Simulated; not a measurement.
# ReS: magnetic states, part 2 of 4

The task, for ReS: relax the cell, then find which magnetic order is lowest.

DFT PBE, scalar-relativistic, plane waves, PAW for the base; runs at other levels say so in their headings and inputs. Steps at another level of theory say so in their titles or inputs.

## (3) Coarse relaxation

input.yaml reads:

```yaml
crystal:
  lattice:
    - [3.3716900363, 0.0, 0.0]
    - [-1.6858450182, 2.9199692251, 0.0]
    - [0.0, 0.0, 5.2261195563]
  atoms:
    - { symbol: Re, position: [0.0, 0.0, 0.0] }
    - { symbol: Re, position: [0.0, 0.0, 0.5] }
    - { symbol: S, position: [0.3333333333, 0.6666666667, 0.25] }
    - { symbol: S, position: [0.6666666667, 0.3333333333, 0.75] }
basis:
  ecutwfc: 420
kpoints:
  mp_grid: { grid: [6, 6, 4] }
hamiltonian:
  xc: pbe
scf:
  occupations: { method: gaussian, width: 0.1 }
output:
  forces: true
  stress: true
  eigenvalues: true
relax:
  adjacent_minimum: "off"
  f_tol: 0.05
  max_steps: 80
  cell: { stress_tol: 0.5 }
```

Run with:

```console
> dft run input.yaml --threads 1 --pin off --max-ram 2560MiB --backend cpu --events-out ev --progress --plain --runs-dir out
```

Log:

```text
Warning: RAYON_NUM_THREADS=1 ignored (pool sized by the plan → 1); use --threads N
Engine: dft, x86_64-unknown-linux-gnu
Pseudopotentials: kind: paw
Pseudopotential: Re, paw, valence charge 15, recommended cutoff 420 eV (normal), Re.paw
Pseudopotential: S, paw, valence charge 6, recommended cutoff 420 eV (normal), S.paw
Functional definition: PBE
  parameter kappa = 0.804
  parameter beta = 0.06672455060314922
  exchange = pbe_x(kappa = kappa, mu = beta*pi^2/3)
  correlation = pbe_c(beta = beta)
Crystal: 4 atoms, lattice volume = 51.452 Å³
Basis set: ecut = 420 eV, 989 PW (Γ), exchange–correlation on 48×48×72 points (8 copies of the dense FFT grid, shifted against one another)
Bands: 26, of which v1, the nominal top of the filled ones, is band 21 counted from 1 (20 counted from 0)
Symmetry: 24 space group operations
Space group: P63/mmc (ITA 194), of the structure as read, at distance tolerance 3.7e-5 Å
k-points: 21 of 144
Non-local potential: Re, projectors of the file, l = 0: 3, l = 1: 2, l = 2: 2, l = 3: 1
Non-local potential: S, projectors of the file, l = 0: 2, l = 1: 2, l = 2: 2
PAW form: soft (Blöchl's): semilocal exchange-correlation on the pseudo side does not see the compensation charge
PAW one-centre angular grid: Re, 590 points (default); XC on 64 Gauss nodes
PAW one-centre angular grid: S, 110 points (default); XC on 64 Gauss nodes
Initial density: superposition of atomic densities (neutral atoms: chi_scale 0, normalization atom), corrected by the library's trained network
Initial wavefunctions: pseudopotential atomic-orbital guess
Functional: x = pbe(κ = 0.804, μ = 0.2195149727645171), c = pbe(β = 0.06672455060314922)
SCF iter   1: F=—  HF=-23537.487896 eV  |F-HF|=—  |Δ(HF+E_count)|=         —  Δρ=1.23e-2  dr2=2.76e-2  ethr=1.77e-3  ⟨swp⟩=5.2  Hψ=2372  notcnv=0
preconditioner: auto → Resta (q_TF=auto, 2.638 Å⁻¹)  ε∞=9.6  [insulator: Δε(μ)=0.103 eV  Ē_g=8.991 eV  σ=0.100 eV  W_gap=0.52  n_scr=22 (ndim 8)  ℏωp=26.4 eV  f_vac=0.000  D(μ)=3.75/eV (n_scr^D=36)  ε∞_Penn≈9.6]
SCF iter   2: F=—  HF=-23537.481186 eV  |F-HF|=—  |Δ(HF+E_count)|=   6.71e-3  Δρ=6.70e-3  dr2=8.60e-3  ethr=6.58e-5  ⟨swp⟩=1.1  Hψ=717  notcnv=0
SCF iter   3: F=—  HF=-23537.480902 eV  |F-HF|=—  |Δ(HF+E_count)|=   2.83e-4  Δρ=5.49e-4  dr2=8.37e-5  ethr=2.05e-5  ⟨swp⟩=2.3  Hψ=810  notcnv=0
SCF iter   4: F=—  HF=-23537.480989 eV  |F-HF|=—  |Δ(HF+E_count)|=   8.68e-5  Δρ=1.23e-4  dr2=5.21e-6  ethr=1.99e-7  ⟨swp⟩=2.2  Hψ=832  notcnv=0
SCF iter   5: F=—  HF=-23537.480991 eV  |F-HF|=—  |Δ(HF+E_count)|=   2.13e-6  Δρ=3.31e-5  dr2=3.54e-7  ethr=1.24e-8  ⟨swp⟩=2.7  Hψ=857  notcnv=0
SCF iter   6: F=-23537.480992 eV  HF=-23537.480992 eV  |F-HF|=7.39e-9  |Δ(HF+E_count)|=   1.99e-7  Δρ=6.94e-6  dr2=1.56e-8  ethr=2.38e-10  ⟨swp⟩=6.4  Hψ=2243  notcnv=0
SCF 1 converged in 6 iterations: F = -23537.480992 eV  dr2 = 1.56e-8
relax step   1: F+E_penalty+E_count = -23537.48099154 eV  Δ(F+E_penalty+E_count) = +0.000e0 eV  max|allowed force component| = 4.279e-17 eV/Å  Δτ_max = 0.0000 Å  P = +45.270 GPa  Ω = 51.452 Å³  (6 SCF iters, dr2 threshold 1.00e-7 eV, accepted)
Crystal: 4 atoms, lattice volume = 57.860 Å³
Basis set: ecut = 420 eV, 1105 PW (Γ), exchange–correlation on 48×48×72 points (8 copies of the dense FFT grid, shifted against one another)
Initial density: handed on by an earlier stage of this run
Initial wavefunctions: those handed on with the density
iter 1 solved again at ethr=9.84e-5 eV; its pass at ethr=3.10e-3 eV (dr2=4.13e-2 eV) is discarded
SCF iter   1: F=—  HF=-23538.435244 eV  |F-HF|=—  |Δ(HF+E_count)|=         —  Δρ=7.71e-3  dr2=4.29e-2  ethr=9.84e-5  ⟨swp⟩=1.5  Hψ=2789  notcnv=0
preconditioner: auto → Kerker (q_TF=auto, 2.586 Å⁻¹)  [metal: Δε(μ)=0.054 eV  Ē_g=8.109 eV  σ=0.100 eV  W_gap=0.28  n_scr=22 (ndim 8)  ℏωp=24.9 eV  f_vac=0.000  D(μ)=4.68/eV (n_scr^D=54)]
SCF iter   2: F=—  HF=-23538.429260 eV  |F-HF|=—  |Δ(HF+E_count)|=   5.98e-3  Δρ=4.92e-3  dr2=1.95e-2  ethr=9.84e-5  ⟨swp⟩=1.0  Hψ=546  notcnv=0
SCF iter   3: F=—  HF=-23538.425298 eV  |F-HF|=—  |Δ(HF+E_count)|=   3.96e-3  Δρ=1.06e-3  dr2=7.14e-4  ethr=4.64e-5  ⟨swp⟩=2.3  Hψ=752  notcnv=0
SCF iter   4: F=—  HF=-23538.425623 eV  |F-HF|=—  |Δ(HF+E_count)|=   3.25e-4  Δρ=2.57e-4  dr2=3.19e-5  ethr=1.70e-6  ⟨swp⟩=2.1  Hψ=761  notcnv=0
SCF iter   5: F=—  HF=-23538.425601 eV  |F-HF|=—  |Δ(HF+E_count)|=   2.15e-5  Δρ=6.17e-5  dr2=2.07e-6  ethr=7.60e-8  ⟨swp⟩=2.0  Hψ=787  notcnv=0
SCF iter   6: F=-23538.425603 eV  HF=-23538.425603 eV  |F-HF|=6.66e-10  |Δ(HF+E_count)|=   2.26e-6  Δρ=1.15e-5  dr2=7.06e-8  ethr=9.52e-10  ⟨swp⟩=6.6  Hψ=2311  notcnv=0
SCF 2 converged in 6 iterations: F = -23538.425603 eV  dr2 = 7.06e-8
relax step   2: F+E_penalty+E_count = -23538.42560332 eV  Δ(F+E_penalty+E_count) = -9.446e-1 eV  max|allowed force component| = 2.776e-17 eV/Å  Δτ_max = 0.0000 Å  P = +5.970 GPa  Ω = 57.860 Å³  energy of the carried Pulay correction = -3.942e-3 eV  (6 SCF iters, dr2 threshold 4.00e-7 eV, accepted)
Crystal: 4 atoms, lattice volume = 59.211 Å³
Basis set: ecut = 420 eV, 1141 PW (Γ), exchange–correlation on 48×48×72 points (8 copies of the dense FFT grid, shifted against one another)
iter 1 solved again at ethr=8.86e-6 eV; its pass at ethr=3.10e-3 eV (dr2=3.72e-3 eV) is discarded
SCF iter   1: F=—  HF=-23538.468435 eV  |F-HF|=—  |Δ(HF+E_count)|=         —  Δρ=3.00e-3  dr2=3.99e-3  ethr=8.86e-6  ⟨swp⟩=2.2  Hψ=2915  notcnv=0
preconditioner: auto → Kerker (q_TF=auto, 2.577 Å⁻¹)  [metal: Δε(μ)=0.014 eV  Ē_g=7.925 eV  σ=0.100 eV  W_gap=0.08  n_scr=22 (ndim 8)  ℏωp=24.6 eV  f_vac=0.000  D(μ)=4.11/eV (n_scr^D=36)]
SCF iter   2: F=—  HF=-23538.467765 eV  |F-HF|=—  |Δ(HF+E_count)|=   6.70e-4  Δρ=1.72e-3  dr2=1.37e-3  ethr=8.86e-6  ⟨swp⟩=1.0  Hψ=547  notcnv=0
SCF iter   3: F=—  HF=-23538.467474 eV  |F-HF|=—  |Δ(HF+E_count)|=   2.92e-4  Δρ=2.45e-4  dr2=2.98e-5  ethr=3.26e-6  ⟨swp⟩=2.6  Hψ=878  notcnv=0
SCF iter   4: F=—  HF=-23538.467460 eV  |F-HF|=—  |Δ(HF+E_count)|=   1.34e-5  Δρ=5.94e-5  dr2=2.39e-6  ethr=7.09e-8  ⟨swp⟩=2.6  Hψ=823  notcnv=0
iter 5 did not close the SCF: its close was put off for the readings that it lacked (scf_convergence_deferred on its scf_iter line)
SCF iter   5: F=-23538.467462 eV  HF=-23538.467462 eV  |F-HF|=9.84e-8  |Δ(HF+E_count)|=   1.33e-6  Δρ=1.75e-5  dr2=2.28e-7  ethr=5.69e-9  ⟨swp⟩=2.0  Hψ=757  notcnv=0
SCF iter   6: F=-23538.467462 eV  HF=-23538.467462 eV  |F-HF|=1.93e-9  |Δ(HF+E_count)|=   1.36e-7  Δρ=3.78e-6  dr2=7.44e-9  ethr=5.43e-10  ⟨swp⟩=2.3  Hψ=1893  notcnv=0
the search or the solves at the SCF's close seem to have found levels that the self-consistency loop had missed (the run counts 1). By its estimate they hold under 1e-12 electrons; where the run keeps them, the occupations were computed again with them
SCF 3 converged in 6 iterations: F = -23538.467462 eV  dr2 = 7.44e-9
relax step   3: F+E_penalty+E_count = -23538.46746172 eV  Δ(F+E_penalty+E_count) = -4.186e-2 eV  max|allowed force component| = 3.007e-17 eV/Å  Δτ_max = 0.0000 Å  P = +1.443 GPa  Ω = 59.211 Å³  energy of the carried Pulay correction = -4.639e-3 eV  (6 SCF iters, dr2 threshold 4.00e-7 eV, accepted)
[... 11 lines left out ...]
relax step   4: F+E_penalty+E_count = -23538.47591891 eV  Δ(F+E_penalty+E_count) = -8.457e-3 eV  max|allowed force component| = 4.048e-17 eV/Å  Δτ_max = 0.0000 Å  P = +0.236 GPa  Ω = 59.743 Å³  energy of the carried Pulay correction = -4.889e-3 eV  (6 SCF iters, dr2 threshold 4.00e-7 eV, accepted)
[... 12 lines left out ...]
relax step   5: F+E_penalty+E_count = -23538.48004046 eV  Δ(F+E_penalty+E_count) = -4.122e-3 eV  max|allowed force component| = 4.337e-17 eV/Å  Δτ_max = 0.0000 Å  P = -1.392 GPa  Ω = 61.521 Å³  energy of the carried Pulay correction = -5.590e-3 eV  (6 SCF iters, dr2 threshold 4.00e-7 eV, accepted)
[... 12 lines left out ...]
relax step   6: F+E_penalty+E_count = -23538.48612298 eV  Δ(F+E_penalty+E_count) = -6.083e-3 eV  max|allowed force component| = 4.337e-17 eV/Å  Δτ_max = 0.0000 Å  P = -0.213 GPa  Ω = 60.215 Å³  energy of the carried Pulay correction = -5.078e-3 eV  (6 SCF iters, dr2 threshold 4.00e-7 eV, accepted)
[... 12 lines left out ...]
relax step   7: F+E_penalty+E_count = -23538.49479517 eV  Δ(F+E_penalty+E_count) = -8.672e-3 eV  max|allowed force component| = 6.939e-18 eV/Å  Δτ_max = 0.0000 Å  P = +0.164 GPa  Ω = 60.436 Å³  energy of the carried Pulay correction = -5.130e-3 eV  (6 SCF iters, dr2 threshold 4.00e-7 eV, accepted)
[... 11 lines left out ...]
relax step   8: F+E_penalty+E_count = -23538.37119073 eV  Δ(F+E_penalty+E_count) = +1.236e-1 eV  max|allowed force component| = 1.561e-17 eV/Å  Δτ_max = 0.0000 Å  P = +1.788 GPa  Ω = 61.407 Å³  energy of the carried Pulay correction = -5.409e-3 eV  (6 SCF iters, dr2 threshold 4.00e-7 eV, rejected (line search))
[... 12 lines left out ...]
relax step   9: F+E_penalty+E_count = -23538.49895271 eV  Δ(F+E_penalty+E_count) = -4.158e-3 eV  max|allowed force component| = 2.139e-17 eV/Å  Δτ_max = 0.0000 Å  P = -0.060 GPa  Ω = 60.723 Å³  energy of the carried Pulay correction = -5.238e-3 eV  (7 SCF iters, accepted)
Basis set: ecut = 420 eV, 1169 PW (Γ), exchange–correlation on 50×50×72 points (8 copies of the dense FFT grid, shifted against one another)
Initial wavefunctions: pseudopotential atomic-orbital guess (no wavefunctions were taken with the density)
iter 1 solved again at ethr=2.12e-7 eV; its pass at ethr=3.10e-3 eV (dr2=8.89e-5 eV) is discarded
SCF iter   1: F=—  HF=-23538.508291 eV  |F-HF|=—  |Δ(HF+E_count)|=         —  Δρ=3.66e-4  dr2=8.36e-6  ethr=2.12e-7  ⟨swp⟩=3.2  Hψ=3770  notcnv=0
preconditioner: auto → Resta (q_TF=auto, 2.566 Å⁻¹)  ε∞=10.8  [insulator: Δε(μ)=0.134 eV  Ē_g=7.767 eV  σ=0.100 eV  W_gap=0.66  n_scr=22 (ndim 8)  ℏωp=24.3 eV  f_vac=0.000  D(μ)=2.14/eV (n_scr^D=22)  ε∞_Penn≈10.8]
SCF iter   2: F=—  HF=-23538.508446 eV  |F-HF|=—  |Δ(HF+E_count)|=   1.55e-4  Δρ=1.96e-4  dr2=2.39e-6  ethr=1.99e-8  ⟨swp⟩=2.7  Hψ=849  notcnv=0
SCF iter   3: F=—  HF=-23538.508459 eV  |F-HF|=—  |Δ(HF+E_count)|=   1.29e-5  Δρ=7.95e-6  dr2=1.17e-8  ethr=5.70e-9  ⟨swp⟩=2.2  Hψ=871  notcnv=0
iter 4 did not close the SCF: its close was put off for the readings that it lacked (scf_convergence_deferred on its scf_iter line)
SCF iter   4: F=-23538.508459 eV  HF=-23538.508459 eV  |F-HF|=1.02e-10  |Δ(HF+E_count)|=   5.70e-9  Δρ=9.77e-7  dr2=4.05e-10  ethr=2.79e-11  ⟨swp⟩=2.0  Hψ=938  notcnv=0
iter 5 did not close the SCF: its close was put off for the readings that it lacked (scf_convergence_deferred on its scf_iter line)
SCF iter   5: F=-23538.508459 eV  HF=-23538.508459 eV  |F-HF|=1.09e-11  |Δ(HF+E_count)|=  2.18e-11  Δρ=2.01e-7  dr2=2.25e-11  ethr=1.00e-12  ⟨swp⟩=2.4  Hψ=812  notcnv=0
SCF iter   6: F=-23538.508459 eV  HF=-23538.508459 eV  |F-HF|=3.64e-12  |Δ(HF+E_count)|=  7.28e-12  Δρ=3.14e-8  dr2=5.99e-13  ethr=1.00e-12  ⟨swp⟩=2.0  Hψ=1297  notcnv=0
SCF 10 converged in 6 iterations: F = -23538.508459 eV  dr2 = 5.99e-13
relax step  10: F+E_penalty+E_count = -23538.50845884 eV  Δ(F+E_penalty+E_count) = -9.506e-3 eV  max|allowed force component| = 1.561e-17 eV/Å  Δτ_max = 0.0000 Å  P = +0.124 GPa  Ω = 60.723 Å³  stress off target by 2.56e-1 GPa  SCF on the basis re-selected at this cell (its energy is not comparable with the rows above)  (6 SCF iters)
basis re-selected at this cell: Δ(F+E_penalty+E_count) = -9.506e-3 eV, ΔP = +0.185 GPa vs the last step (what re-selecting the basis moved, of the pressure what is left beyond the Pulay correction that the steps carried, after the strain that the cell walked since its last selection, with what the two solves' SCF thresholds leave and, on support functions, any second-order correction that the steps lacked; it is no measure of the basis error at this ecutwfc). The dense FFT grid was sized anew with the basis: this SCF ran on 25×25×36 points, the steps before it on 24×24×36, so part of this shift can come from that change (see relax.cell in the input reference). This SCF's stress stands 2.56e-1 GPa from its target on what of the cell is left free (relax.cell.stress_tol is 5.00e-1 GPa) and its largest allowed force component is 1.56e-17 eV/Å (relax.f_tol is 5.00e-2 eV/Å): within both
SCF converged after 6 iterations
Free energy (F): -23538.508459 eV
Harris-Foulkes:  -23538.508459 eV  (|F-HF|=3.64e-12)
Internal energy: -23538.497744 eV  (E = F + TS)
E sigma→0 (E₀):  -23538.503101 eV
Entropy (-TS):   -0.010715 eV (-2.679 meV/atom)
Fermi energy:    17.448822 eV
--- Per-component energies (eV) ---
  E_band       = -249.636541
  E_kinetic    = 1304.938276
  E_local      = -2397.442520  (includes V_loc(G=0)·N_el)
  E_nonlocal   = 158.499673
  E_hartree    = 883.076342
  E_xc         = -1002.219574
  E_vxc        = -783.952782  (∫ρ·V_xc dr)
  E_paw        = -18520.406743  (= ΣΔE_a)
  E_vpaw       = -297.831700  (= ΣTr[D̂ρ^β])
  E_aug_tail   = -0.000152  (compensation charges beyond the density's cutoff)
  E_ewald      = -3964.943046
  E_smearing   = -0.010715  (= −TS)
  E_closure    = -0.000000  (closes the sum)
  Σ components = -23538.508459   (vs F -23538.508459, Δ=0.00e0)
--- Forces (eV/Å), atoms counted from 1 ---
  atom   1  Re     0.00000000    -0.00000000    -0.00000000
  atom   2  Re    -0.00000000     0.00000000     0.00000000
  atom   3  S      0.00000000    -0.00000000     0.00000000
  atom   4  S     -0.00000000     0.00000000     0.00000000
  max |Σ_I F_I| component: 2.31e-18 eV/Å
--- Stress (GPa, compression-positive) ---
        0.256045       0.000000      -0.000000
        0.000000       0.256045      -0.000000
       -0.000000      -0.000000      -0.138841
  P = ⅓ Tr σ = 0.1244 GPa (1.244 kbar)
--- Band table (eV; the first three rows and the last of 21) ---
  k-point 0: bands = ["-62.7592", "-62.6792", "-25.4292", "-24.6764", "-24.6764", "-24.5475", "-24.5475", "-24.3292", "0.6575", "3.2804", "8.6286", "10.0520", "10.0520", "12.0725", "13.9524", "13.9524", "14.0780", "14.0780", "15.0927", "15.2141", "15.2141", "18.6745", "18.6745", "19.5072", "20.0434", "22.3306"]
  k-point 1: bands = ["-62.7475", "-62.6910", "-25.2766", "-24.6578", "-24.6578", "-24.5666", "-24.5666", "-24.4994", "0.9472", "2.7270", "9.4837", "10.3763", "10.3763", "12.4975", "12.7300", "12.7300", "14.3157", "14.3331", "14.3331", "16.3034", "16.3034", "18.1237", "18.1237", "18.4170", "21.2954", "21.4995"]
  k-point 2: bands = ["-62.7193", "-62.7193", "-24.8969", "-24.8969", "-24.6124", "-24.6124", "-24.6124", "-24.6124", "1.7281", "1.7281", "11.3011", "11.3011", "11.3076", "11.3076", "11.3076", "11.3076", "15.3948", "15.3948", "15.3948", "15.3948", "15.6969", "15.6969", "19.6222", "19.6222", "19.6222", "19.6222"]
  k-point 20: bands = ["-62.7180", "-62.7180", "-24.8872", "-24.8872", "-24.6513", "-24.6513", "-24.6484", "-24.6484", "2.5726", "2.5726", "9.8525", "9.8525", "10.4646", "10.4646", "11.5851", "11.5851", "15.8083", "15.8083", "15.8625", "15.8625", "17.7410", "17.7410", "18.0849", "18.0849", "21.5266", "21.5266"]
--- Relaxed structure (9 steps of the walk, 8 accepted, 1 SCFs on fresh bases) ---
  F+E_penalty+E_count = -23538.50845884 eV   max|allowed force component| = 1.561e-17 eV/Å   (the final SCF, on the basis selected at the relaxed cell)
  cell:  # Å, volume = 60.7228 Å³
    - [3.667424596179268, 3.139947860248472e-11, 7.274589096040877e-34]
    - [-1.833712298116827, 3.1760828667394327, -3.637294548074378e-34]
    - [1.939405453025017e-33, -7.216392383348901e-34, 5.213130153815852]
  atoms:
    - { symbol: Re, position: [-1.3069381622304559e-33, -3.814868265539769e-34, -4.495956849328445e-34] }
    - { symbol: Re, position: [-1.846162797251137e-33, -4.436652287175867e-34, 0.49999999999999994] }
    - { symbol: S, position: [0.3333333333333333, 0.6666666666666666, 0.24999999999999997] }
    - { symbol: S, position: [0.6666666666666666, 0.33333333333333326, 0.7499999999999999] }
```

It took 10 s on 1 thread of Intel Xeon 6975P-C (Granite Rapids), shared host; peak memory 0.38 GiB.

Relaxation path:

| step | E - E(step 1) (eV/cell) | largest force component (eV/Å) | pressure (GPa) | volume (Å³) |
| --- | --- | --- | --- | --- |
| 1 | 0.0000 | 0.0000 | 45.27 | 51.45 |
| 2 | -0.9446 | 0.0000 | 5.97 | 57.86 |
| 3 | -0.9865 | 0.0000 | 1.44 | 59.21 |
| 4 | -0.9949 | 0.0000 | 0.24 | 59.74 |
| 5 | -0.9990 | 0.0000 | -1.39 | 61.52 |
| 6 | -1.0051 | 0.0000 | -0.21 | 60.22 |
| 7 | -1.0138 | 0.0000 | 0.16 | 60.44 |
| 8 | -0.8902 | 0.0000 | 1.79 | 61.41 |
| 9 | -1.0180 | 0.0000 | -0.06 | 60.72 |
| 10 | -1.0275 | 0.0000 | 0.12 | 60.72 |

Step 1 is the start. Step 10 repeats the geometry before it on a plane-wave basis chosen anew for that cell, so its energy need not be comparable with the rows above. Step 8 was tried and not accepted.

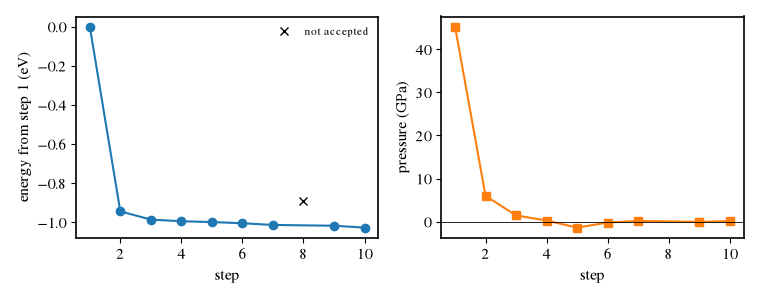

Energy and pressure along the relaxation.

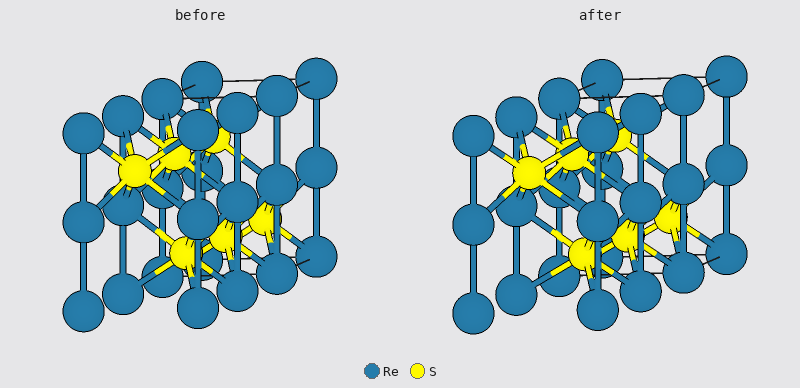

The structure before (left) and after (right) the relaxation, drawn at the same scale.

|  | before | after | change |
| --- | --- | --- | --- |
| a (Å) | 3.372 | 3.667 | +8.8 % |
| b (Å) | 3.372 | 3.667 | +8.8 % |
| c (Å) | 5.226 | 5.213 | -0.2 % |
| volume (Å³/atom) | 12.86 | 15.18 | +18.0 % |
| shortest distance (Å) | 2.344 | 2.486 | +6.1 % |
| space group (0.01 Å) | P6_3/mmc | P6_3/mmc | same |

Forces and stress were held to the start's 24 operations: a distortion of lower symmetry was not tested.

(Part 2 of 4 ends here.)
